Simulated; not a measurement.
# AlP: vibrational heat capacity

AlP in the hexagonal space group P6₃/mmc, a = 3.599 Å and c = 5.790 Å. The phonons behind the curve were computed with PBE by linear response on a 3 × 3 × 2 mesh of wavevectors, at the computed lattice constants.

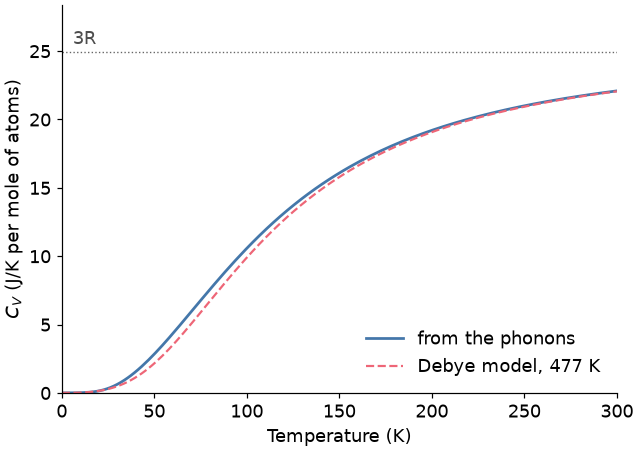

At 300 K the heat capacity is 22.1 J/K per mole of atoms, 89 % of the classical 3R = 24.9. It passes half of the classical value at 114 K. The highest phonon frequency is 421 cm⁻¹, which corresponds to 606 K: far below that temperature the stiffest modes are hardly excited. The dashed line is a Debye model with 477 K, taken from the second moment of the spectrum. It departs most near 69 K, where it is 0.9 J/K lower than the sum over the computed modes. All of this is harmonic, at constant volume.

The structure was drawn up for calculations; no measured crystal of this kind stands behind it.

Cost of the run (DFPT phonons, PBE, AlP, 4 atoms, k-mesh 12×12×6, cutoff 420 eV, q-mesh 3×3×2): 90 s of wall time on 4 threads of AMD EPYC 9R45 (Zen 5), shared host.
